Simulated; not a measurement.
Run report: CH6FNSn, geometry relaxation

CH6FNSn, computed with PBE0-DH/LANL2DZ, RKS, dispersion D3(BJ), core potentials LANL2DZ.

The geometry comes from this level: PBE0-D4/def2-TZVP. Figures and captions count atoms from 1; the log counts them from 0 in places.

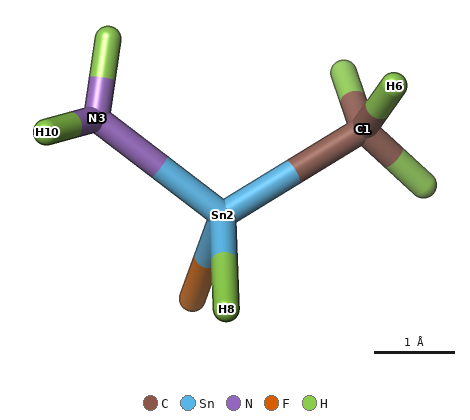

**Figure 1.** The input geometry (stick view, seen at a tilt; atoms are numbered from 1 in the order of the input). Sticks mark near contacts.

**Input file**
```yaml
crystal:
  periodic: [false, false, false]
  atoms:
    - symbol: C
      position_ang: [-1.023300, 1.186900, 0.305600]
    - symbol: Sn
      position_ang: [-0.012600, -0.424100, -0.632800]
    - symbol: N
      position_ang: [1.522200, -1.085200, 0.465800]
    - symbol: F
      position_ang: [-1.308600, -1.855400, -0.593400]
    - symbol: H
      position_ang: [-1.191500, 0.935400, 1.352900]
    - symbol: H
      position_ang: [-0.432400, 2.100700, 0.242800]
    - symbol: H
      position_ang: [-1.985300, 1.342500, -0.181300]
    - symbol: H
      position_ang: [0.413300, -0.329300, -2.280300]
    - symbol: H
      position_ang: [1.719700, -0.610700, 1.333200]
    - symbol: H
      position_ang: [2.381600, -1.312000, -0.009700]
basis:
  gaussian:
    orbitals: LANL2DZ.json
    fitting: {mean_field: def2-universal-jfit.json, correlation: def2-SVP-rifit.json}
accuracy: low
relax: {max_steps: 60}
correlation: {electrons: outside_noble_gas}
hamiltonian: {xc: {name: PBE0-DH}, dispersion: {method: d3bj, functional: pbe0}}
output: {orbitals: {seedname: orbitals}}
```

Run as:
```bash
dft run input.yaml --threads 1 --pin off --max-ram 2610MiB --events-out events.jsonl --progress --plain --runs-dir runs
```

**Output**
```
The last accepted step is kept in runs//last_step.txt (removed where the run ends without a failure and the disk answers)
Functional definition: PBE0-DH
  name "PBE0-DH"
  parameter a = 1/2
  parameter c = 1/8
  exchange = (1 - a)*pbe_x + a*exact_x
  correlation = (1 - c)*pbe_c + c*(mp2_os + mp2_ss)
271 factors; integrals over basis functions are off by at most 3.6e-2 eV
342 factors; integrals over basis functions are off by at most 6.9e-2 eV
mean field evaluation 1: about -5418.8827 eV, gradient 5.7e1 eV
mean field evaluation 2: about -5418.8834 eV, gradient 5.7e1 eV
mean field evaluation 4: about -5425.8752 eV, gradient 4.7e0 eV
mean field evaluation 8: about -5425.9303 eV, gradient 1.1e-1 eV
mean field evaluation 16: about -5425.9304 eV, gradient 1.5e-6 eV
mean field -5425.93037529 eV, -199.3992634641 hartree, gradient 1.5e-6 eV, S^2 0.000000; 0 other end points of the search recorded, 0 dependent functions left out
3 core orbitals not correlated: weight in the atoms' cores, before any rotation towards them, 1.000 or more for the frozen orbitals, at most 0.000 for the correlated occupied ones
reference -5425.93039385 eV, -199.3992641463 hartree; 13, 13 occupied and 31, 31 virtual orbitals, 342 factors
second order -12.70172586 eV of doubles, -0.00000000 eV of singles
the calculation of the forces begins
relax step   1: F+E_penalty+E_count = -5427.67372139 eV  Δ(F+E_penalty+E_count) = +0.000e0 eV  max|allowed force component| = 1.148e0 eV/Å  Δτ_max = 0.0000 Å  (35 SCF iters, accepted)
these checks for a lower state are left out or cut short: starts, cluster_reference, orbital_swaps, neighbouring_geometries, increment
271 factors; integrals over basis functions are off by at most 3.6e-2 eV
342 factors; integrals over basis functions are off by at most 6.9e-2 eV
mean field -5425.99396180 eV, -199.4016002254 hartree, gradient 1.7e-6 eV, S^2 0.000000; 0 other end points of the search recorded, 0 dependent functions left out
[... from here on the field's lines of each further geometry are left out, up to the last ...]
relax step   2: F+E_penalty+E_count = -5427.74915468 eV  Δ(F+E_penalty+E_count) = -7.543e-2 eV  max|allowed force component| = 1.881e0 eV/Å  Δτ_max = 0.1642 Å  (38 SCF iters, accepted)
relax step   3: F+E_penalty+E_count = -5427.70806263 eV  Δ(F+E_penalty+E_count) = +4.109e-2 eV  max|allowed force component| = 2.254e0 eV/Å  Δτ_max = 0.1865 Å  (38 SCF iters, rejected (line search))
relax step   4: F+E_penalty+E_count = -5427.88018805 eV  Δ(F+E_penalty+E_count) = -1.310e-1 eV  max|allowed force component| = 1.725e-1 eV/Å  Δτ_max = 0.0932 Å  (36 SCF iters, accepted)
relax step   5: F+E_penalty+E_count = -5427.87360259 eV  Δ(F+E_penalty+E_count) = +6.585e-3 eV  max|allowed force component| = 3.768e-1 eV/Å  Δτ_max = 0.0679 Å  (35 SCF iters, rejected (line search))
relax step   6: F+E_penalty+E_count = -5427.88259353 eV  Δ(F+E_penalty+E_count) = -2.405e-3 eV  max|allowed force component| = 3.939e-2 eV/Å  Δτ_max = 0.0322 Å  (31 SCF iters, accepted)
relax step   7: F+E_penalty+E_count = -5427.88280995 eV  Δ(F+E_penalty+E_count) = -2.164e-4 eV  max|allowed force component| = 6.215e-3 eV/Å  Δτ_max = 0.0146 Å  (31 SCF iters, accepted)
relax step   8: F+E_penalty+E_count = -5427.88292832 eV  Δ(F+E_penalty+E_count) = -1.184e-4 eV  max|allowed force component| = 2.918e-2 eV/Å  Δτ_max = 0.0171 Å  (31 SCF iters, accepted)
relax step   9: F+E_penalty+E_count = -5427.88300715 eV  Δ(F+E_penalty+E_count) = -7.882e-5 eV  max|allowed force component| = 3.165e-2 eV/Å  Δτ_max = 0.0180 Å  (31 SCF iters, accepted)
relax step  10: F+E_penalty+E_count = -5427.88305461 eV  Δ(F+E_penalty+E_count) = -4.746e-5 eV  max|allowed force component| = 2.074e-2 eV/Å  Δτ_max = 0.0141 Å  (31 SCF iters, accepted)
relax step  11: F+E_penalty+E_count = -5427.88306117 eV  Δ(F+E_penalty+E_count) = -6.565e-6 eV  max|allowed force component| = 1.483e-2 eV/Å  Δτ_max = 0.0152 Å  (31 SCF iters, accepted)
3 core orbitals not correlated: weight in the atoms' cores, before any rotation towards them, 1.000 or more for the frozen orbitals, at most 0.000 for the correlated occupied ones
reference -5426.14678239 eV, -199.4072162784 hartree; 13, 13 occupied and 31, 31 virtual orbitals, 342 factors
second order -12.64384112 eV of doubles, -0.00000000 eV of singles
the calculation of the forces begins
relax step  12: F+E_penalty+E_count = -5427.88308326 eV  Δ(F+E_penalty+E_count) = -2.208e-5 eV  max|allowed force component| = 7.936e-3 eV/Å  Δτ_max = 0.0031 Å  (29 SCF iters, accepted)
271 factors; integrals over basis functions are off by at most 3.6e-2 eV
342 factors; integrals over basis functions are off by at most 6.9e-2 eV
mean field evaluation 96: about -5418.5842 eV, gradient 6.0e1 eV
```

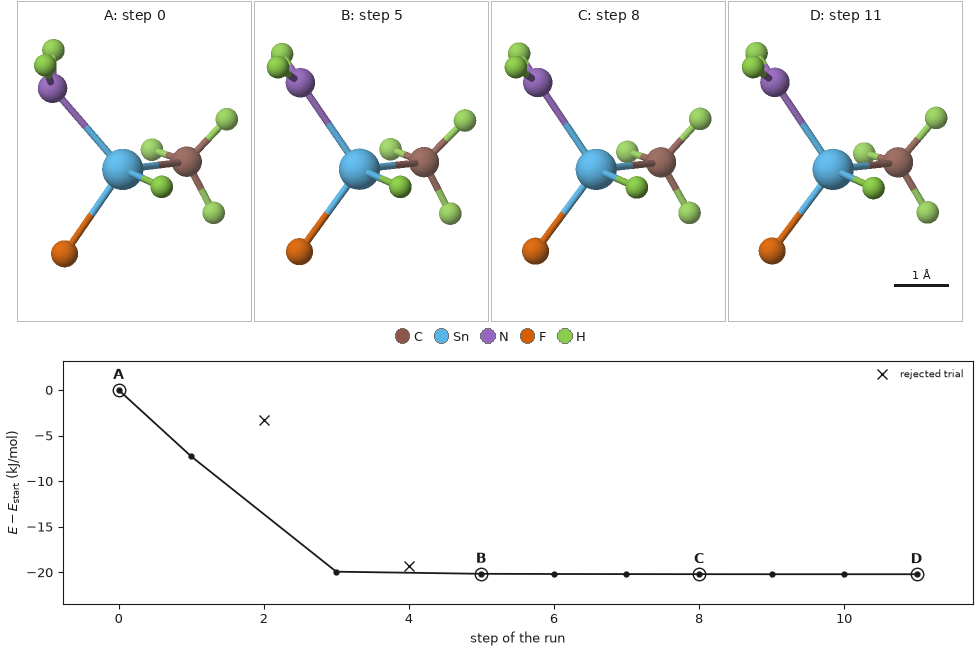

**Figure 2.** Frames of the relaxation (ball-and-stick view, seen at a tilt) above the curves, on which the letters mark them (the first geometry is step 0 here and step 1 in the log).

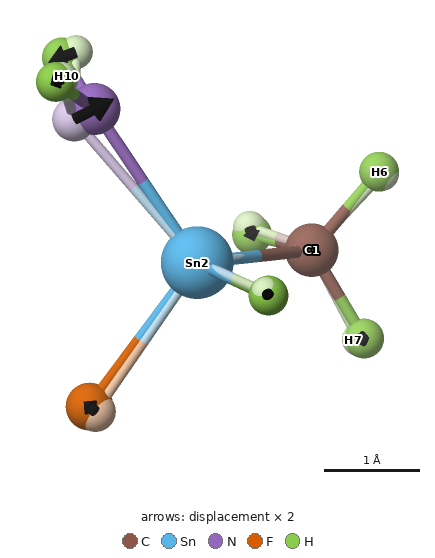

**Figure 3.** Start (faint) and end (solid) with the displacements as black arrows, magnified 2 times (ball-and-stick view, seen at a tilt). The two geometries are laid on each other by the best rigid fit. The largest move after the best rigid fit is that of N3, 0.24 Å. By element the largest moves are N 0.24 Å, H 0.16 Å, F 0.09 Å, Sn 0.02 Å, C 0.02 Å. Among the contacts that change: Sn2–N3 2.000 → 1.957 Å, C1–Sn2 2.121 → 2.109 Å, Sn2–F4 1.931 → 1.921 Å. Among the angles that change: Sn2–N3–H9 117.9° → 123.3°, N3–Sn2–F4 105.0° → 110.2°, N3–Sn2–H8 111.0° → 108.5°. The energy falls by 20.2 kJ/mol in 11 geometry steps. Largest force component: 1.1 eV/Å at the start, 0.0079 eV/Å at the end. The line search rejected the trial steps at points 2, 4 (counted from 0) and went back. (Atoms are counted from 1 in the order of the input.)

```
mean field -5426.14676400 eV, -199.4072156027 hartree, gradient 2.2e-6 eV, S^2 0.000000; 1 other end points of the search recorded, 0 dependent functions left out
3 core orbitals not correlated: weight in the atoms' cores, before any rotation towards them, 1.000 or more for the frozen orbitals, at most 0.000 for the correlated occupied ones
reference -5426.14678239 eV, -199.4072162784 hartree; 13, 13 occupied and 31, 31 virtual orbitals, 342 factors
second order -12.64384112 eV of doubles, -0.00000000 eV of singles
the calculation of the forces begins
Total energy: -5427.88310164 eV, -199.4710248341 hartree
Atom 0 at    -1.030107     1.184511     0.291017 Å, force    -0.005795     0.001185     0.003681 eV/Å
Atom 1 at    -0.019759    -0.429691    -0.614340 Å, force     0.004217    -0.004085     0.003291 eV/Å
Atom 2 at     1.605592    -0.872082     0.381795 Å, force     0.004981     0.001582    -0.000141 eV/Å
Atom 3 at    -1.272045    -1.883098    -0.517214 Å, force    -0.000800     0.001219     0.000287 eV/Å
Atom 4 at    -1.265331     0.937419     1.328696 Å, force     0.002513     0.001753    -0.007936 eV/Å
Atom 5 at    -0.413510     2.085023     0.273548 Å, force    -0.003810    -0.005676    -0.001253 eV/Å
Atom 6 at    -1.967927     1.383693    -0.230891 Å, force     0.006879     0.001064     0.003987 eV/Å
Atom 7 at     0.375693    -0.316460    -2.272250 Å, force    -0.000264     0.001725     0.000022 eV/Å
Atom 8 at     1.692161    -0.757792     1.380395 Å, force    -0.002167    -0.000929    -0.004075 eV/Å
Atom 9 at     2.378334    -1.382723    -0.017955 Å, force    -0.005754     0.002161     0.002137 eV/Å
Dipole moment:     0.445945     0.548403     0.109802 e Å
```

**Trajectory as extended XYZ (Å, eV, eV/Å), 12 frames, from step=1 to step=12**
```
10
Properties=species:S:1:pos:R:3:forces:R:3 step=1 energy=-5427.67372
C    -1.0233    1.1869    0.3056    0.2691  -0.1399  -0.1970
Sn   -0.0126   -0.4241   -0.6328   -0.1795  -0.8410   0.5524
N     1.5222   -1.0852    0.4658   -0.2192   1.1475  -0.7141
F    -1.3086   -1.8554   -0.5934    0.1299   0.2918  -0.0623
H    -1.1915    0.9354    1.3529   -0.0481   0.0023   0.0416
H    -0.4324    2.1007    0.2428   -0.0302   0.0814   0.0385
H    -1.9853    1.3425   -0.1813   -0.0619   0.0247   0.0195
H     0.4133   -0.3293   -2.2803    0.0686   0.0960  -0.0598
H     1.7197   -0.6107    1.3332   -0.0743  -0.2114   0.4067
H     2.3816   -1.3120   -0.0097    0.1456  -0.4514  -0.0254
10
Properties=species:S:1:pos:R:3:forces:R:3 step=2 energy=-5427.74916
C    -1.0304    1.1888    0.2840   -0.0681  -0.0549   0.0325
Sn   -0.0397   -0.4339   -0.6315    0.6062  -0.0097   0.2503
N     1.5722   -0.9390    0.4102    1.8813  -0.4096   0.6067
F    -1.3472   -1.8397   -0.5992    0.0786   0.0257  -0.0075
H    -1.1513    0.9552    1.3444   -0.0500   0.0878   0.0203
H    -0.4949    2.1370    0.1849    0.0254  -0.1536  -0.0286
H    -2.0247    1.2920   -0.1583    0.0332   0.0249   0.0474
H     0.4141   -0.2579   -2.2759   -0.0520  -0.1015   0.0665
H     1.7700   -0.6941    1.4077   -0.6795  -0.2834  -1.3860
H     2.4150   -1.4597    0.0364   -1.7753   0.8743   0.3984
10
Properties=species:S:1:pos:R:3:forces:R:3 step=3 energy=-5427.70806 accepted=F
C    -1.0416    1.1943    0.2926    0.0052   0.1354  -0.0168
Sn    0.0169   -0.3741   -0.6417   -0.1460   0.0941  -0.0904
N     1.6426   -0.8071    0.3615    1.2992  -1.7746   2.2542
F    -1.2463   -1.8190   -0.5789   -0.0168  -0.1145   0.0194
H    -1.0887    1.0234    1.3749    0.0313   0.0299  -0.1698
H    -0.5566    2.1581    0.1010   -0.1008  -0.1173   0.0835
H    -2.0674    1.2235   -0.0929    0.1652   0.0015   0.0448
H     0.4258   -0.2689   -2.2981    0.0016   0.0541   0.0407
H     1.6646   -0.8459    1.4318   -0.2512   0.4488  -2.2016
H     2.3340   -1.5354    0.0526   -0.9878   1.2425   0.0360
10
Properties=species:S:1:pos:R:3:forces:R:3 step=4 energy=-5427.88019
C    -1.0271    1.1835    0.2918    0.0195  -0.0265   0.0230
Sn   -0.0099   -0.4183   -0.6276    0.0751  -0.0317   0.1029
N     1.5974   -0.8896    0.3941    0.1131  -0.0158   0.0489
F    -1.2843   -1.8530   -0.5633    0.0017  -0.0288  -0.0027
H    -1.1831    0.9632    1.3501    0.0114  -0.0121  -0.0016
H    -0.4611    2.1115    0.2060    0.0023   0.0263  -0.0114
H    -2.0059    1.3123   -0.1715   -0.0199   0.0304  -0.0250
H     0.3982   -0.2931   -2.2818    0.0117   0.0013   0.0106
H     1.6918   -0.7421    1.3914   -0.0720  -0.0229  -0.1725
H     2.3671   -1.4256    0.0136   -0.1428   0.0798   0.0279
10
Properties=species:S:1:pos:R:3:forces:R:3 step=5 energy=-5427.87360 accepted=F
C    -1.0257    1.1842    0.2843   -0.1549   0.2581   0.0218
Sn   -0.0217   -0.4281   -0.5990    0.1675  -0.0618  -0.3768
N     1.6098   -0.8778    0.3807   -0.1053  -0.0026   0.1484
F    -1.2885   -1.8693   -0.5354   -0.0056  -0.0194   0.0547
H    -1.2002    0.9528    1.3355   -0.0752   0.0764   0.0806
H    -0.4499    2.1127    0.2160    0.0165  -0.1536   0.0183
H    -1.9947    1.3481   -0.1992    0.1013  -0.0905   0.0749
H     0.3983   -0.3039   -2.2489   -0.0189  -0.0003  -0.0392
H     1.6606   -0.7985    1.3851    0.1199  -0.0262   0.0203
H     2.3951   -1.3715   -0.0163   -0.0453   0.0200  -0.0029
10
Properties=species:S:1:pos:R:3:forces:R:3 step=6 energy=-5427.88259
C    -1.0263    1.1860    0.2919    0.0039  -0.0394  -0.0167
Sn   -0.0135   -0.4248   -0.6213   -0.0192   0.0222   0.0024
N     1.5980   -0.8812    0.3900   -0.0008   0.0017   0.0050
F    -1.2741   -1.8733   -0.5514    0.0089   0.0081   0.0040
H    -1.1923    0.9658    1.3482   -0.0052  -0.0056   0.0142
H    -0.4486    2.1078    0.2116    0.0172   0.0068  -0.0084
H    -1.9987    1.3312   -0.1811   -0.0104   0.0096  -0.0046
H     0.3949   -0.2972   -2.2756    0.0016  -0.0004   0.0089
H     1.6719   -0.7673    1.3896    0.0041  -0.0020   0.0001
H     2.3717   -1.3981    0.0009   -0.0002  -0.0011  -0.0048
10
Properties=species:S:1:pos:R:3:forces:R:3 step=7 energy=-5427.88281
C    -1.0281    1.1849    0.2914    0.0054   0.0041   0.0013
Sn   -0.0156   -0.4246   -0.6198    0.0027  -0.0057  -0.0025
N     1.5989   -0.8791    0.3879   -0.0032   0.0051   0.0062
F    -1.2724   -1.8756   -0.5446    0.0007   0.0027   0.0005
H    -1.2052    0.9596    1.3452   -0.0058  -0.0001   0.0002
H    -0.4413    2.1025    0.2215    0.0021  -0.0059  -0.0009
H    -1.9950    1.3426   -0.1895   -0.0010  -0.0004  -0.0011
H     0.3944   -0.2999   -2.2732   -0.0034   0.0012  -0.0024
H     1.6768   -0.7637    1.3870    0.0028  -0.0019   0.0045
H     2.3706   -1.3977   -0.0030   -0.0003   0.0009  -0.0059
10
Properties=species:S:1:pos:R:3:forces:R:3 step=8 energy=-5427.88293
C    -1.0288    1.1839    0.2911   -0.0014   0.0292   0.0068
Sn   -0.0173   -0.4262   -0.6178    0.0045  -0.0130  -0.0063
N     1.6003   -0.8766    0.3867   -0.0077   0.0060   0.0037
F    -1.2720   -1.8784   -0.5373   -0.0019  -0.0012   0.0003
H    -1.2203    0.9546    1.3418   -0.0031   0.0024  -0.0116
H    -0.4322    2.0966    0.2328   -0.0088  -0.0143   0.0045
H    -1.9885    1.3541   -0.2004    0.0090  -0.0052   0.0058
H     0.3895   -0.3035   -2.2720   -0.0020   0.0011  -0.0043
H     1.6795   -0.7649    1.3860    0.0029  -0.0005   0.0069
H     2.3729   -1.3907   -0.0080    0.0085  -0.0043  -0.0058
10
Properties=species:S:1:pos:R:3:forces:R:3 step=9 energy=-5427.88301
C    -1.0294    1.1840    0.2908   -0.0088   0.0316   0.0097
Sn   -0.0187   -0.4280   -0.6160    0.0067  -0.0083  -0.0031
N     1.6021   -0.8746    0.3852   -0.0041   0.0020   0.0017
F    -1.2716   -1.8813   -0.5292   -0.0027  -0.0012  -0.0003
H    -1.2370    0.9493    1.3375    0.0008   0.0041  -0.0192
H    -0.4242    2.0920    0.2463   -0.0138  -0.0200   0.0044
H    -1.9814    1.3655   -0.2122    0.0164  -0.0056   0.0102
H     0.3844   -0.3072   -2.2713   -0.0016  -0.0004  -0.0031
H     1.6835   -0.7655    1.3847    0.0006   0.0006   0.0019
H     2.3753   -1.3854   -0.0129    0.0064  -0.0029  -0.0022
10
Properties=species:S:1:pos:R:3:forces:R:3 step=10 energy=-5427.88306
C    -1.0299    1.1843    0.2907   -0.0081   0.0207   0.0076
Sn   -0.0190   -0.4291   -0.6146   -0.0012  -0.0029  -0.0041
N     1.6039   -0.8739    0.3840   -0.0005   0.0021  -0.0016
F    -1.2722   -1.8820   -0.5239   -0.0008  -0.0010   0.0015
H    -1.2498    0.9448    1.3338    0.0024   0.0040  -0.0172
H    -0.4192    2.0889    0.2575   -0.0120  -0.0164   0.0029
H    -1.9758    1.3738   -0.2208    0.0180  -0.0055   0.0093
H     0.3800   -0.3114   -2.2714    0.0009   0.0005  -0.0001
H     1.6871   -0.7646    1.3834    0.0001   0.0001   0.0011
H     2.3779   -1.3821   -0.0159    0.0012  -0.0016   0.0006
10
Properties=species:S:1:pos:R:3:forces:R:3 step=11 energy=-5427.88306
C    -1.0300    1.1842    0.2909   -0.0106   0.0057   0.0024
Sn   -0.0197   -0.4301   -0.6147    0.0035   0.0109   0.0103
N     1.6060   -0.8708    0.3817    0.0040  -0.0114  -0.0022
F    -1.2725   -1.8829   -0.5161    0.0014  -0.0008  -0.0038
H    -1.2632    0.9388    1.3296    0.0049   0.0016  -0.0148
H    -0.4143    2.0855    0.2706   -0.0078  -0.0115  -0.0011
H    -1.9692    1.3814   -0.2298    0.0129   0.0012   0.0084
H     0.3774   -0.3141   -2.2722   -0.0035  -0.0035   0.0010
H     1.6906   -0.7604    1.3809   -0.0010   0.0020  -0.0039
H     2.3779   -1.3829   -0.0180   -0.0037   0.0058   0.0037
10
Properties=species:S:1:pos:R:3:forces:R:3 step=12 energy=-5427.88308
C    -1.0301    1.1845    0.2910   -0.0058   0.0012   0.0037
Sn   -0.0198   -0.4297   -0.6143    0.0042  -0.0041   0.0033
N     1.6056   -0.8721    0.3818    0.0050   0.0016  -0.0001
F    -1.2720   -1.8831   -0.5172   -0.0008   0.0012   0.0003
H    -1.2653    0.9374    1.3287    0.0025   0.0018  -0.0079
H    -0.4135    2.0850    0.2735   -0.0038  -0.0057  -0.0013
H    -1.9679    1.3837   -0.2309    0.0069   0.0011   0.0040
H     0.3757   -0.3165   -2.2723   -0.0003   0.0017   0.0000
H     1.6922   -0.7578    1.3804   -0.0022  -0.0009  -0.0041
H     2.3783   -1.3827   -0.0180   -0.0058   0.0022   0.0021
```

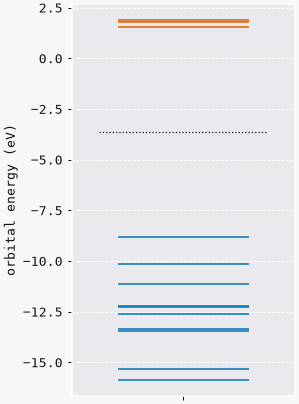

**Figure 4.** Orbital energies near the frontier; the dotted line parts filled from empty levels, and levels within 0.02 eV of each other stand side by side. Highest filled −8.81 eV, lowest empty 1.54 eV, 10.35 eV apart.

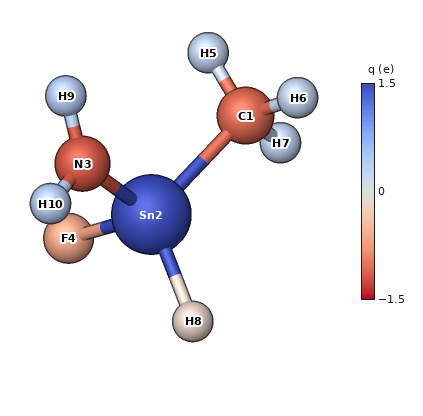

**Figure 5.** Mulliken charges, as the colour of each atom (ball-and-stick view, seen at a tilt; atoms are numbered from 1 in the order of the input). By element: C −1.05, Sn +1.47, N −1.15, F −0.61 and H −0.15 to +0.36 e.

**Results in brief**

```json
{"quantity": "outcome", "value": "converged"}
{"quantity": "total energy", "value": "−199.471025 hartree"}
{"quantity": "SCF energy", "value": "−199.407216 hartree"}
{"quantity": "dispersion energy", "value": "−0.005727 hartree"}
{"quantity": "basis functions", "value": "47"}
{"quantity": "largest force", "value": "0.009 eV/Å"}
{"quantity": "SCF solution under orbital rotations", "value": "stable"}
{"quantity": "HOMO", "value": "−8.81 eV"}
{"quantity": "LUMO", "value": "1.54 eV"}
{"quantity": "dipole moment", "value": "3.44 D"}
{"quantity": "hardware", "value": "1 thread of Intel Xeon @ 2.50GHz (Skylake/Cascade Lake), 189 GiB of memory available, shared host"}
{"quantity": "wall time", "value": "96 s"}
{"quantity": "peak memory", "value": "0.17 GiB"}
```

**Remarks**

The input asks for low accuracy.
